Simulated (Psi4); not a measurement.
## Single-point calculation, with input and output: SnH$_{3}$Br

- system: SnH$_{3}$Br, SMILES [Br][SnH3]
- method: HF/def2-SVPD, RHF, core potentials def2 (Psi4 1.11)

The geometry comes from this level: PBE0-D4/def2-TZVP.

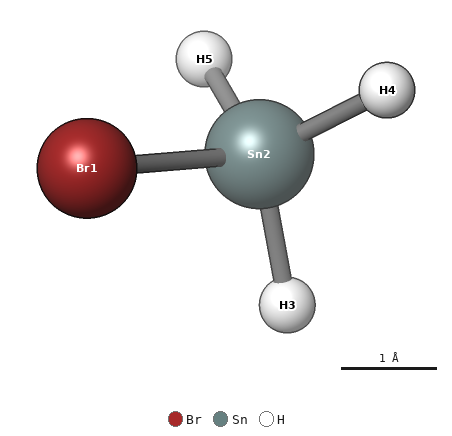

Figure 1. The input geometry (ball-and-stick view, seen at a tilt; atoms are numbered from 1 in the order of the input). Sticks mark near contacts. Bond lengths as drawn: Br–Sn 2.48 Å and H–Sn 1.70 Å.

### Key numbers

| quantity | value |
| --- | --- |
| outcome | converged |
| total energy | −2787.220433 hartree |
| basis functions | 97 |
| HOMO | −11.08 eV |
| LUMO | 1.37 eV |
| dipole moment | 2.63 D |
| hardware | 1 thread of Intel Xeon (Granite Rapids), 16 GiB of memory available, shared host |
| wall time | 2 s |
| peak memory | 0.24 GiB |

### Input (job.dat)
```
memory 1.6 GB

molecule geom {
  0 1
  Br    -2.104000     0.203300     0.802400
  Sn     0.203900    -0.034700    -0.082600
  H      0.154800     0.490800    -1.698800
  H      0.601200    -1.682500     0.049900
  H      1.193900     0.949400     0.887800
  symmetry c1
}

set globals {
  basis def2-SVPD
  scf_type df
}

energy('hf')
print_variables()
```

Launch command:
```bash
psi4 -n 1 job.dat job.out
```

### Output
```
Psi4 1.11 release

   => Loading Basis Set <=

    Name: DEF2-SVPD
    Role: ORBITAL
    Keyword: BASIS

    !!!  WARNING: ECP capability is in beta. Please check occupations closely.  !!!

         ---------------------------------------------------------
                                   SCF
                              RHF Reference
                        1 Threads,   1525 MiB Core
         ---------------------------------------------------------

  ==> Geometry <==

    Molecular point group: c1
    Full point group: C1

    Geometry (in Angstrom), charge = 0, multiplicity = 1:

       Center              X                  Y                   Z               Mass
    ------------   -----------------  -----------------  -----------------  -----------------
         BR          -1.412223402941     0.145635195467     0.541539667930    78.918337600000
         SN           0.895676597059    -0.092364804533    -0.343460332070   119.902201630000
         H            0.846576597059     0.433135195467    -1.959660332070     1.007825032230
         H            1.292976597059    -1.740164804533    -0.210960332070     1.007825032230
         H            1.885676597059     0.891735195467     0.626939667930     1.007825032230

  Running in c1 symmetry.

  Rotational constants: A =      2.09597  B =      0.05547  C =      0.05547 [cm^-1]
  Rotational constants: A =  62835.65966  B =   1663.02938  C =   1663.02849 [MHz]
  Nuclear repulsion =  201.621427319096540

  Charge       = 0
  Multiplicity = 1
  Electrons    = 60
  Nalpha       = 30
  Nbeta        = 30

  ==> Algorithm <==

  SCF Algorithm Type is DF.
  DIIS enabled.
  MOM disabled.
  Fractional occupation disabled.
  Guess Type is SAD.
  Energy threshold   = 1.00e-06
  Density threshold  = 1.00e-06
  Integral threshold = 1.00e-12

  ==> Primary Basis <==

  Basis Set: DEF2-SVPD
    Blend: DEF2-SVPD
    Number of shells: 39
    Number of basis functions: 97
    Number of Cartesian functions: 104
    Spherical Harmonics?: true
    Max angular momentum: 2

  Core potential: DEF2-SVPD
    Number of shells: 4
    Number of ECP primitives: 18
    Number of ECP core electrons: 28
    Max angular momentum: 3

   => Loading Basis Set <=

    Name: (DEF2-SVPD AUX)
    Role: JKFIT
    Keyword: DF_BASIS_SCF

  ==> Integral Setup <==

  DFHelper Memory: AOs need 0.042 GiB; user supplied 1.118 GiB.
  SCF_SUBTYPE=INCORE selected. In-core MEM_DF algorithm will be used.
  Using in-core AOs.

  ==> MemDFJK: Density-Fitted J/K Matrices <==

    J tasked:                   Yes
    K tasked:                   Yes
    wK tasked:                   No
    Memory [MiB]:              1144
    Algorithm:                 Core
    Schwarz Cutoff:           1E-12
    Mask sparsity (%):       1.5942
    Fitting Condition:        1E-10

   => Auxiliary Basis Set <=

  Basis Set: (DEF2-SVPD AUX)
    Blend: DEF2-UNIVERSAL-JKFIT
    Number of shells: 124
    Number of basis functions: 538
    Number of Cartesian functions: 740
    Spherical Harmonics?: true
    Max angular momentum: 5

  Minimum eigenvalue in the overlap matrix is 1.6063916002E-03.
  Reciprocal condition number of the overlap matrix is 2.5926843184E-04.
    Using symmetric orthogonalization.

  ==> Pre-Iterations <==

  SCF Guess: Superposition of Atomic Densities via on-the-fly atomic UHF (no occupation information).

   -------------------------
    Irrep   Nso     Nmo
   -------------------------
     A         97      97
   -------------------------
    Total      97      97
   -------------------------

  ==> Iterations <==

                           Total Energy        Delta E     RMS |[F,P]|

   @DF-RHF iter SAD: -2784.15015404622682   -2.78415e+03   0.00000e+00
   @DF-RHF iter   1: -2787.00240379268735   -2.85225e+00   1.12728e-02 DIIS/ADIIS
   @DF-RHF iter   2: -2787.17037072568928   -1.67967e-01   6.00285e-03 DIIS/ADIIS
   @DF-RHF iter   3: -2787.22018879456846   -4.98181e-02   2.34543e-04 DIIS/ADIIS
   @DF-RHF iter   4: -2787.22039469169113   -2.05897e-04   5.94637e-05 DIIS
   @DF-RHF iter   5: -2787.22042648589377   -3.17942e-05   1.74278e-05 DIIS
   @DF-RHF iter   6: -2787.22043258232725   -6.09643e-06   4.66227e-06 DIIS
   @DF-RHF iter   7: -2787.22043295494586   -3.72619e-07   1.03387e-06 DIIS
   @DF-RHF iter   8: -2787.22043297427263   -1.93268e-08   1.78255e-07 DIIS
  Energy and wave function converged.

  ==> Post-Iterations <==

    Orbital Energies [Eh]
    ---------------------

    Doubly Occupied:

       1A   -489.961479     2A    -65.128949     3A    -58.500736
       4A    -58.499781     5A    -58.499781     6A     -9.819370
       7A     -7.434091     8A     -7.428145     9A     -7.428145
      10A     -5.903353    11A     -4.095467    12A     -4.090833
      13A     -4.090833    14A     -3.175860    15A     -3.173455
      16A     -3.173455    17A     -3.167247    18A     -3.167247
      19A     -1.364815    20A     -1.360336    21A     -1.360335
      22A     -1.353856    23A     -1.353855    24A     -0.988609
      25A     -0.685530    26A     -0.482788    27A     -0.482766
      28A     -0.457540    29A     -0.407031    30A     -0.407027

    Virtual:

      31A      0.050410    32A      0.067232    33A      0.097223
      34A      0.103674    35A      0.103684    36A      0.122147
      37A      0.122201    38A      0.160166    39A      0.160472
      40A      0.161785    41A      0.191192    42A      0.212468
      43A      0.213693    44A      0.235920    45A      0.261186
      46A      0.262717    47A      0.309750    48A      0.312141
      49A      0.317931    50A      0.337337    51A      0.340368
      52A      0.340993    53A      0.361940    54A      0.400513
      55A      0.400805    56A      0.453390    57A      0.454302
      58A      0.461417    59A      0.505802    60A      0.577394
      61A      0.582598    62A      0.585510    63A      0.719809
      64A      0.722667    65A      0.743383    66A      0.787479
      67A      0.790453    68A      0.845388    69A      0.951813
      70A      0.951918    71A      0.992621    72A      0.993041
      73A      1.051960    74A      1.052179    75A      1.095089
      76A      1.121958    77A      1.121964    78A      1.132195
      79A      1.386203    80A      1.854307    81A      1.923410
      82A      1.923662    83A      1.949644    84A      1.994689
      85A      1.995172    86A      2.046802    87A      2.262995
      88A      2.263145    89A      4.056243    90A      4.056243
      91A      4.077913    92A      4.077917    93A      4.164273
      94A     15.971388    95A     16.185296    96A     16.185967
      97A     52.663745

    Final Occupation by Irrep:
              A
    DOCC [    30 ]
    NA   [    30 ]
    NB   [    30 ]

  @DF-RHF Final Energy: -2787.22043297427263

   => Energetics <=

    Nuclear Repulsion Energy =            201.6214273190965400
    One-Electron Energy =               -4362.7983747499938545
    Two-Electron Energy =                1373.9565144566249728
    Total Energy =                      -2787.2204329742726259

Computation Completed

Properties will be evaluated at   0.000000,   0.000000,   0.000000 [a0]

Properties computed using the SCF density matrix

 Multipole Moments:

 ------------------------------------------------------------------------------------
     Multipole            Electronic (a.u.)      Nuclear  (a.u.)        Total (a.u.)
 ------------------------------------------------------------------------------------

 L = 1.  Multiply by 2.5417464519 to convert [e a0] to [Debye]
 Dipole X            :         49.5244660          -48.5616229            0.9628431
 Dipole Y            :         -5.1067666            5.0076074           -0.0991592
 Dipole Z            :        -18.9906092           18.6215126           -0.3690966
 Magnitude           :                                                    1.0359207

 ------------------------------------------------------------------------------------

	total time  =          1 seconds =       0.02 minutes

  Variable Map:
  ----------------------------------------------------------------------------
  "CURRENT ENERGY"           =>   -2787.220432974273
  "CURRENT REFERENCE ENERGY" =>   -2787.220432974273
  "DD SOLVATION ENERGY"      =>       0.000000000000
  "HF KINETIC ENERGY"        =>    2656.442201920728
  "HF POTENTIAL ENERGY"      =>   -5443.662634895000
  "HF TOTAL ENERGY"          =>   -2787.220432974273
  "HF VIRIAL RATIO"          =>       2.049230595327
  "NUCLEAR REPULSION ENERGY" =>     201.621427319097
  "ONE-ELECTRON ENERGY"      =>   -4362.798374749994
  "PCM POLARIZATION ENERGY"  =>       0.000000000000
  "PE ENERGY"                =>       0.000000000000
  "SCF ITERATION ENERGY"     =>   -2787.220432974273
  "SCF ITERATIONS"           =>       8.000000000000
  "SCF TOTAL ENERGY"         =>   -2787.220432974273
  "TWO-ELECTRON ENERGY"      =>    1373.956514456625

  Array Variable Map:
  ----------------------------------------------------------------------------
  "CURRENT DIPOLE"           =>       0.962843095290 ... -0.369096647224 1 by 3
  "SCF DIPOLE"               =>       0.962843095290 ... -0.369096647224 1 by 3
  "SCF TOTAL ENERGIES"       =>   -2784.150154046227 ... -2787.220432974273 1 by 9

    Psi4 run time: 0:00:01.23
```

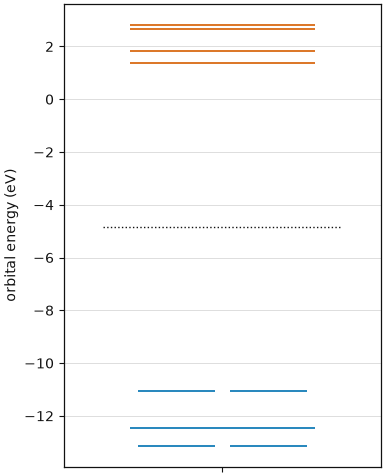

Figure 2. Orbital energies near the frontier; the dotted line parts filled from empty levels, and levels within 0.02 eV of each other stand side by side. Highest filled −11.08 eV, lowest empty 1.37 eV, 12.45 eV apart.
